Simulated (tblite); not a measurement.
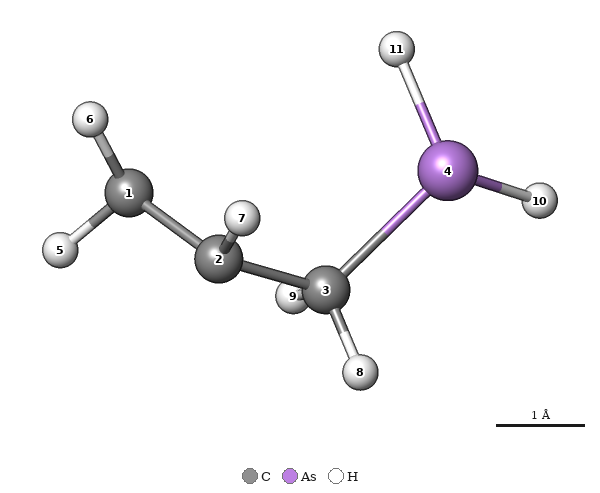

Figure 1. The starting structure (ball-and-stick view, seen at a tilt; atoms are numbered from 1 in the order of the input). Bond lengths as drawn: As–C 1.96 Å, As–H 1.54 to 1.56 Å, C–C 1.49 to 1.52 Å and C–H 1.09 to 1.13 Å.

# Run report: C3H7As (charge −1), geometry relaxation

C3H7As, charge −1, multiplicity 2, SMILES [CH2-][CH]C[AsH2], computed with GFN2-xTB geometry optimisation, gas phase (tblite 0.8.0).

It belongs to a series of runs on one base structure; here: electron added.

### Input file
```
{"job": {"kind": "relax", "xc": "GFN2-xTB", "basis": "xTB"}, "charge": -1, "multiplicity": 2}
C     -1.623500     0.440800    -0.682900
C     -0.958100    -0.275700     0.441500
C      0.404800    -0.843400     0.074400
As     1.886700     0.397300     0.370400
H     -2.329000    -0.205000    -1.243400
H     -2.113500     1.392800    -0.364400
H     -0.926600     0.307700     1.386800
H      0.564400    -1.756900     0.640600
H      0.350200    -1.041200    -1.038500
H      3.162400    -0.185700    -0.306100
H      1.587500     1.771900    -0.264400
```

The first line tells a small driver script what to run in tblite; the rest is the geometry in Å.

Launch command:
```bash
OMP_NUM_THREADS=1 python <driver script> task.json out
```

### What the program printed
```
step      E/eV     max force
  0    -336.37265    2.779
  1    -336.63242    2.138
  2    -336.95072    1.257
  3    -337.13743    1.457
  4    -337.35976    2.030
  5    -337.51175    2.077
  6    -337.72015    1.640
  7    -337.86678    0.878
  8    -337.90489    0.717
  9    -337.96907    0.662
 10    -338.01236    0.816
 11    -338.07055    0.568
 12    -338.10379    0.413
 13    -338.12363    0.361
 14    -338.14119    0.390
 15    -338.15762    0.487
 16    -338.17121    0.377
 17    -338.18441    0.409
 18    -338.19764    0.343
 19    -338.20826    0.315
 20    -338.21567    0.281
 21    -338.22119    0.204
 22    -338.22640    0.221
 23    -338.23133    0.248
 24    -338.23644    0.232
 25    -338.24257    0.240
 26    -338.25069    0.244
 27    -338.26101    0.391
 28    -338.27211    0.311
 29    -338.28118    0.332
 30    -338.28845    0.255
 31    -338.29368    0.204
 32    -338.29748    0.203
 33    -338.29972    0.125
 34    -338.30171    0.135
 35    -338.30349    0.119
 36    -338.30550    0.138
 37    -338.30734    0.124
 38    -338.30900    0.130
 39    -338.31050    0.120
 40    -338.31205    0.128
 41    -338.31361    0.106
 42    -338.31497    0.103
 43    -338.31588    0.102
 44    -338.31675    0.074
 45    -338.31758    0.074
 46    -338.31854    0.083
 47    -338.31971    0.075
 48    -338.32096    0.070
 49    -338.32196    0.062
 50    -338.32266    0.080
 51    -338.32333    0.091
 52    -338.32413    0.077
 53    -338.32499    0.085
 54    -338.32573    0.068
 55    -338.32625    0.064
 56    -338.32663    0.045
 57    -338.32699    0.049
 58    -338.32735    0.056
 59    -338.32772    0.069
 60    -338.32802    0.060
 61    -338.32827    0.039
 62    -338.32853    0.055
 63    -338.32884    0.071
 64    -338.32913    0.058
 65    -338.32930    0.029
 66    -338.32938    0.026
 67    -338.32945    0.033
 68    -338.32954    0.032
 69    -338.32963    0.026
 70    -338.32970    0.020
 71    -338.32974    0.019
 72    -338.32978    0.021
 73    -338.32985    0.024
 74    -338.32996    0.038
 75    -338.33009    0.043
 76    -338.33019    0.032
 77    -338.33028    0.030
 78    -338.33035    0.033
 79    -338.33043    0.028
 80    -338.33049    0.017
 81    -338.33051    0.013
 82    -338.33053    0.013
 83    -338.33056    0.016
 84    -338.33060    0.023
 85    -338.33067    0.025
 86    -338.33074    0.019
 87    -338.33080    0.021
 88    -338.33084    0.021
 89    -338.33091    0.026
 90    -338.33102    0.036
 91    -338.33116    0.033
 92    -338.33125    0.018
 93    -338.33128    0.007
```

### Trajectory as extended XYZ (Å, eV, eV/Å), 10 of the 94 frames kept, from step=0 to step=93
```
11
Properties=species:S:1:pos:R:3:forces:R:3 step=0 energy=-336.37265
C    -1.6235    0.4408   -0.6829    0.1350  -0.4190   1.4270
C    -0.9581   -0.2757    0.4415    0.1080   1.1260  -1.1180
C     0.4048   -0.8434    0.0744   -1.7450   0.0890  -1.6960
As    1.8867    0.3973    0.3704    0.3970   0.6210   2.6790
H    -2.3290   -0.2050   -1.2434    0.3880   0.3250  -0.2250
H    -2.1135    1.3928   -0.3644   -0.2050  -0.4690  -0.1520
H    -0.9266    0.3077    1.3868    0.1250  -0.0430  -0.0300
H     0.5644   -1.7569    0.6406    0.6070  -0.3370   0.0260
H     0.3502   -1.0412   -1.0385    0.1210  -0.3840   0.8660
H     3.1624   -0.1857   -0.3061   -0.0920   0.3130  -0.9560
H     1.5875    1.7719   -0.2644    0.1610  -0.8210  -0.8210
11
Properties=species:S:1:pos:R:3:forces:R:3 step=10 energy=-338.01236
C    -1.8297    0.4018   -0.4839   -0.2220  -0.1140  -0.5140
C    -0.8832   -0.1036    0.3353    0.2350  -0.0440   0.3460
C     0.1774   -0.9447   -0.0098    0.4820  -0.5860   0.3000
As    2.2772    0.6365    0.6990    0.0420  -0.1610   0.2100
H    -2.0559   -0.0717   -1.4280    0.2650   0.1600  -0.2980
H    -2.3304    1.3339   -0.3113   -0.3960   0.1020   0.3240
H    -0.8695    0.2776    1.3550    0.0220   0.0810   0.2400
H     0.5336   -1.7501    0.6639   -0.3380   0.5200  -0.2720
H     0.3020   -1.1877   -1.0614   -0.1630  -0.1810   0.0260
H     3.0567   -0.0306   -0.3947    0.2310  -0.1830  -0.1350
H     1.6272    1.4412   -0.3502   -0.1570   0.4070  -0.2260
11
Properties=species:S:1:pos:R:3:forces:R:3 step=21 energy=-338.22119
C    -1.8003    0.4379   -0.5150    0.0030  -0.0560   0.0730
C    -0.8800   -0.0858    0.3312   -0.1430  -0.1220   0.0780
C     0.1851   -0.9474    0.0167   -0.0310   0.1100  -0.0130
As    2.3091    0.6151    0.6350    0.1230  -0.0630   0.0010
H    -1.8185    0.1449   -1.5505   -0.0610   0.0580  -0.1660
H    -2.5630    1.1294   -0.1825    0.0810   0.0470  -0.0680
H    -0.9276    0.2450    1.3677   -0.0700  -0.0750   0.1340
H     0.4712   -1.6903    0.7515    0.0140   0.0030   0.1190
H     0.2061   -1.3339   -0.9983    0.0730   0.0190  -0.0410
H     3.1261   -0.0513   -0.4648   -0.0140   0.0240  -0.0360
H     1.6971    1.5393   -0.3771    0.0240   0.0550  -0.0810
11
Properties=species:S:1:pos:R:3:forces:R:3 step=31 energy=-338.29368
C    -1.8386    0.4224   -0.5330    0.1840   0.0240   0.0850
C    -0.9968   -0.1710    0.3624   -0.0690   0.0180   0.0400
C     0.1510   -0.9368    0.1200   -0.0700   0.1600  -0.0320
As    2.3964    0.5909    0.5184    0.1020  -0.0960  -0.0410
H    -1.6889    0.3604   -1.6029    0.0230  -0.0660   0.0880
H    -2.6173    1.0966   -0.2019   -0.0280  -0.0360  -0.0310
H    -1.2085    0.0036    1.4195   -0.0960   0.0350  -0.0160
H     0.4746   -1.6156    0.8986   -0.0330  -0.0970   0.0380
H     0.2925   -1.3142   -0.8827    0.1220  -0.0020  -0.1200
H     3.1665   -0.0553   -0.6419   -0.0800   0.0270   0.0620
H     1.8745    1.6216   -0.4426   -0.0550   0.0350  -0.0720
11
Properties=species:S:1:pos:R:3:forces:R:3 step=41 energy=-338.31361
C    -1.8080    0.4478   -0.5261   -0.0240  -0.0320   0.0980
C    -1.0208   -0.1803    0.3897    0.0580   0.0380   0.0250
C     0.1552   -0.9093    0.1541   -0.0070   0.0070   0.0100
As    2.4326    0.5962    0.4901   -0.0150  -0.0840  -0.0450
H    -1.6208    0.3638   -1.5846    0.0310   0.0400  -0.0390
H    -2.6414    1.0716   -0.2289    0.0260  -0.0300  -0.0380
H    -1.2892   -0.0484    1.4412   -0.0220   0.0000  -0.0510
H     0.4315   -1.6437    0.9064    0.0530   0.0240  -0.0400
H     0.3521   -1.2298   -0.8646   -0.0040   0.0270   0.0440
H     3.1379   -0.0786   -0.6907   -0.0560   0.0040   0.0540
H     1.8763    1.6133   -0.4726   -0.0410   0.0060  -0.0190
11
Properties=species:S:1:pos:R:3:forces:R:3 step=52 energy=-338.32413
C    -1.7967    0.4349   -0.5236    0.0390   0.0560   0.0350
C    -1.0148   -0.1723    0.4110    0.0260  -0.0290  -0.0070
C     0.1828   -0.8688    0.1728    0.0110  -0.0190   0.0000
As    2.4198    0.5833    0.4787   -0.0490   0.0550   0.0120
H    -1.5354    0.4046   -1.5706   -0.0320   0.0030  -0.0130
H    -2.6512    1.0424   -0.2566    0.0160  -0.0140  -0.0030
H    -1.3194   -0.0688    1.4556    0.0080  -0.0360  -0.0560
H     0.4656   -1.6342    0.8915   -0.0010   0.0360   0.0190
H     0.3807   -1.1574   -0.8555   -0.0110   0.0110   0.0230
H     3.0610   -0.1327   -0.6995   -0.0070  -0.0410  -0.0270
H     1.8129    1.5718   -0.4898    0.0000  -0.0210   0.0170
11
Properties=species:S:1:pos:R:3:forces:R:3 step=62 energy=-338.32853
C    -1.7715    0.4552   -0.5234   -0.0130   0.0040   0.0100
C    -1.0049   -0.1762    0.4075   -0.0260  -0.0270  -0.0270
C     0.2016   -0.8581    0.1789    0.0030   0.0280   0.0120
As    2.4113    0.6005    0.4721   -0.0330   0.0160   0.0080
H    -1.5097    0.4442   -1.5707    0.0120   0.0100   0.0030
H    -2.6481    1.0282   -0.2549   -0.0010   0.0150   0.0100
H    -1.3354   -0.1104    1.4460    0.0140   0.0180  -0.0090
H     0.4839   -1.6124    0.9061    0.0150  -0.0500   0.0170
H     0.4086   -1.1439   -0.8467    0.0200  -0.0120  -0.0020
H     2.9987   -0.1789   -0.6960   -0.0020  -0.0020  -0.0080
H     1.7710    1.5544   -0.5049    0.0120   0.0000  -0.0130
11
Properties=species:S:1:pos:R:3:forces:R:3 step=72 energy=-338.32978
C    -1.7673    0.4577   -0.5230    0.0000   0.0090  -0.0010
C    -1.0023   -0.1839    0.4026   -0.0130   0.0010  -0.0040
C     0.2060   -0.8651    0.1804   -0.0020   0.0160   0.0040
As    2.3916    0.6142    0.4716    0.0050   0.0020  -0.0010
H    -1.5058    0.4591   -1.5708    0.0080  -0.0010   0.0100
H    -2.6378    1.0371   -0.2457    0.0130  -0.0040  -0.0030
H    -1.3313   -0.1145    1.4412   -0.0010  -0.0090   0.0020
H     0.4842   -1.6225    0.9082    0.0070  -0.0120   0.0020
H     0.4277   -1.1491   -0.8428   -0.0170  -0.0090  -0.0080
H     2.9779   -0.1868   -0.6841    0.0030   0.0060   0.0110
H     1.7626    1.5563   -0.5235   -0.0040   0.0010  -0.0130
11
Properties=species:S:1:pos:R:3:forces:R:3 step=83 energy=-338.33056
C    -1.7564    0.4634   -0.5178   -0.0090   0.0120   0.0050
C    -1.0045   -0.1926    0.4082   -0.0070  -0.0010  -0.0100
C     0.2041   -0.8722    0.1822   -0.0050   0.0010   0.0030
As    2.3731    0.6377    0.4655    0.0030  -0.0100  -0.0040
H    -1.4787    0.4758   -1.5610    0.0010   0.0010  -0.0030
H    -2.6252    1.0478   -0.2461    0.0070  -0.0110   0.0050
H    -1.3412   -0.1359    1.4449    0.0030   0.0010   0.0020
H     0.4869   -1.6332    0.9053   -0.0020   0.0040   0.0000
H     0.4191   -1.1539   -0.8433    0.0070   0.0040  -0.0010
H     2.9757   -0.1876   -0.6641    0.0090   0.0050   0.0090
H     1.7526    1.5533   -0.5599   -0.0080  -0.0060  -0.0060
11
Properties=species:S:1:pos:R:3:forces:R:3 step=93 energy=-338.33128
C    -1.7509    0.4751   -0.5114   -0.0010   0.0000  -0.0030
C    -1.0055   -0.1974    0.4079   -0.0020   0.0020   0.0030
C     0.2038   -0.8750    0.1806   -0.0030   0.0000   0.0000
As    2.3525    0.6563    0.4608    0.0020   0.0030   0.0000
H    -1.4682    0.5030   -1.5531   -0.0020   0.0010   0.0010
H    -2.6211    1.0540   -0.2341   -0.0020  -0.0020   0.0020
H    -1.3465   -0.1541    1.4441   -0.0010   0.0010  -0.0010
H     0.4841   -1.6392    0.9009    0.0060  -0.0040   0.0010
H     0.4249   -1.1497   -0.8453    0.0000   0.0020  -0.0040
H     3.0128   -0.1811   -0.6279    0.0000  -0.0050   0.0040
H     1.7195    1.5108   -0.6086    0.0040   0.0010  -0.0020
```

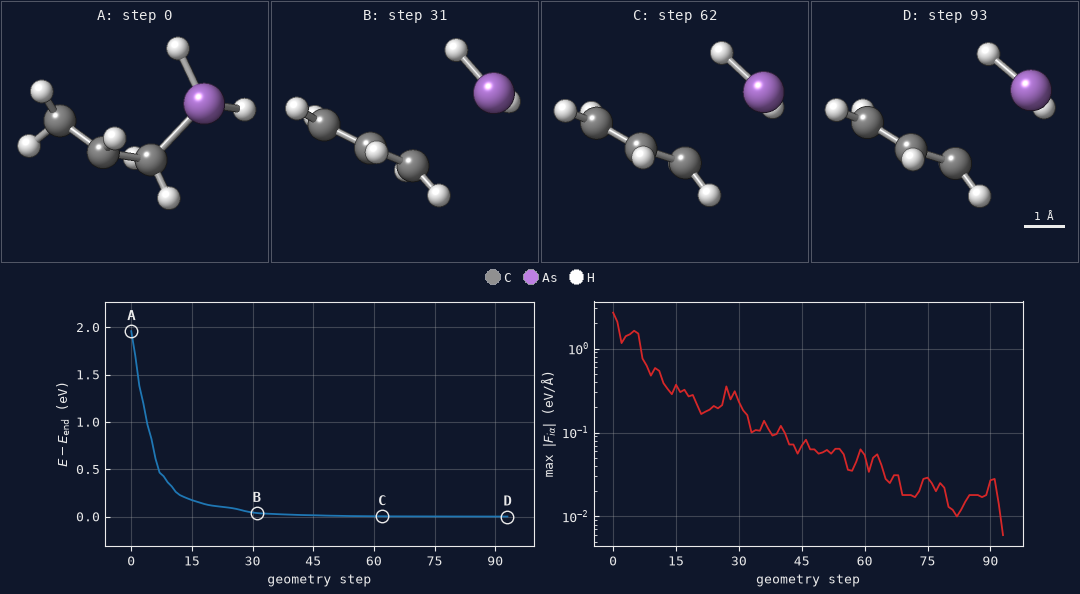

Figure 2. Frames of the relaxation (ball-and-stick view, seen at a tilt) above the curves, on which the letters mark them (steps are counted from 0).

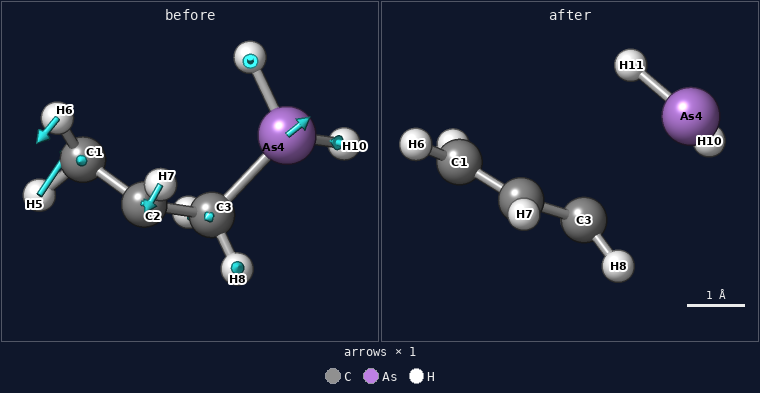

Figure 3. Before (left) and after (right) the relaxation, at one scale (ball-and-stick view, seen at a tilt). The teal arrows give the displacements, at true length. The largest move after the best rigid fit is that of H5, 1.13 Å. Largest moves by element: H 1.13 Å, As 0.55 Å, C 0.23 Å. Among the contacts that change: C3–As4 1.955 → 2.653 Å, C1–C2 1.490 → 1.361 Å, C2–C3 1.521 → 1.405 Å, C3–H9 1.132 → 1.085 Å. Bonds break: C3–As4 (1.96 → 2.65 Å). Among the angles that change: H10–As4–H11 108.3° → 89.2°, C1–C2–C3 113.4° → 126.9°, C2–C3–H9 105.0° → 116.8°. The energy falls by 1.959 eV in 93 geometry steps. Largest force component: 2.7 eV/Å at the start, 0.006 eV/Å at the end. (Atoms are counted from 1 in the order of the input.)

### Summary

```tsv
quantity	value
outcome	converged
total energy	−338.3313 eV
hardware	1 CPU thread, shared host
peak memory	0.18 GiB
```

Cost: the GFN2-xTB geometry optimisation behind this (11 atoms in its input) took 0.37 s of wall time on one thread of Arm Neoverse V1. The machine was shared with other jobs.
